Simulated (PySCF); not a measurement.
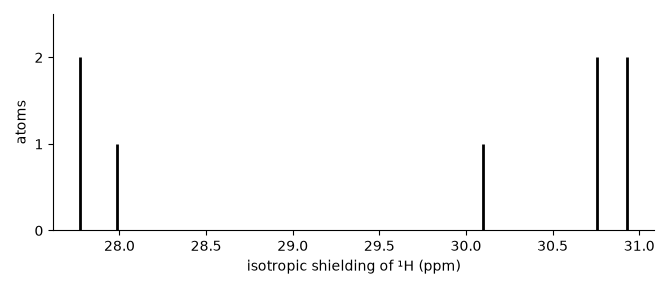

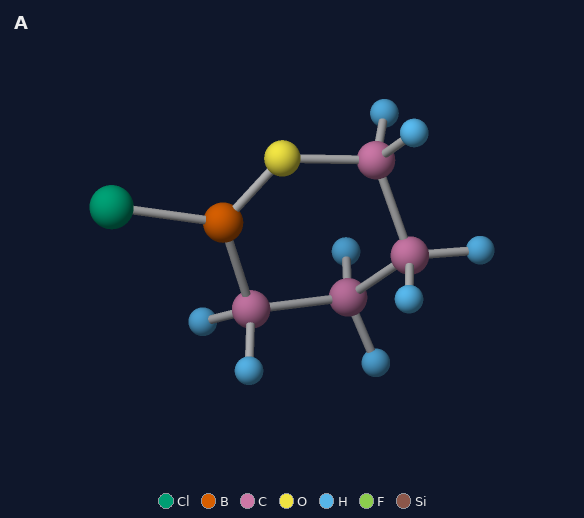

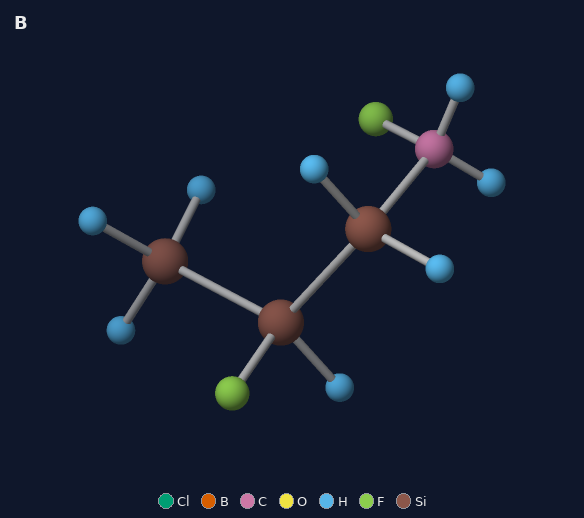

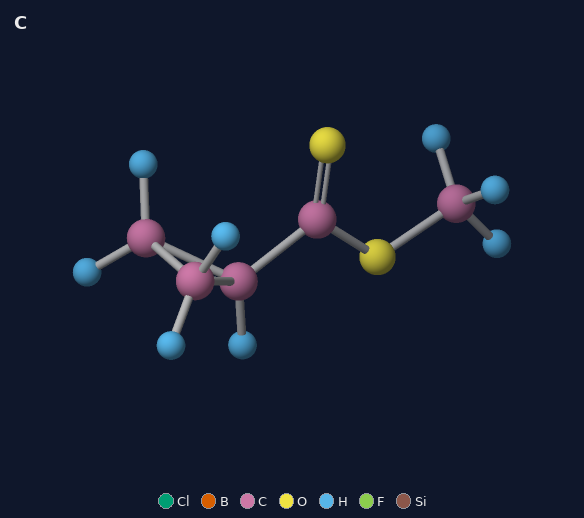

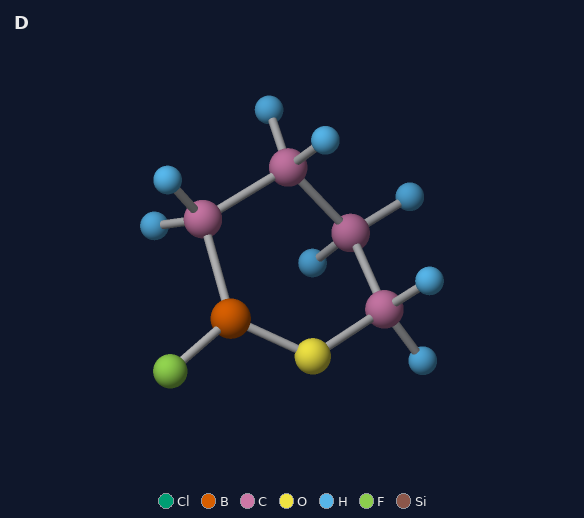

The sticks are computed shieldings of one of the molecules, for one fixed geometry (GFN2-xTB) with near-equal lines merged to their mean. Low shielding means a high chemical shift. Method: GIAO PBE0/pcSseg-1 NMR shielding, non-relativistic, gas phase (PySCF 2.14.0).

### Which molecule gives this pattern?

C, `COC(=O)C1CC1`. Its 8 H atoms give lines at 27.78 (2 atoms), 27.98, 30.10, 30.76 (2 atoms), 30.93 (2 atoms) ppm.

The geometry is semi-empirical. Around B, Si such bond lengths and angles can be off by a tenth of an ångström or more and by several degrees, and values that hang on the shape move with them.

Time and hardware: 4 timed runs behind this (PBE0/pcSseg-1 NMR shielding; inputs of 14 to 15 atoms) needed 35 to 46 s of wall time each, on one thread of Arm Neoverse N1. The hosts were shared with other jobs, which can slow a run.
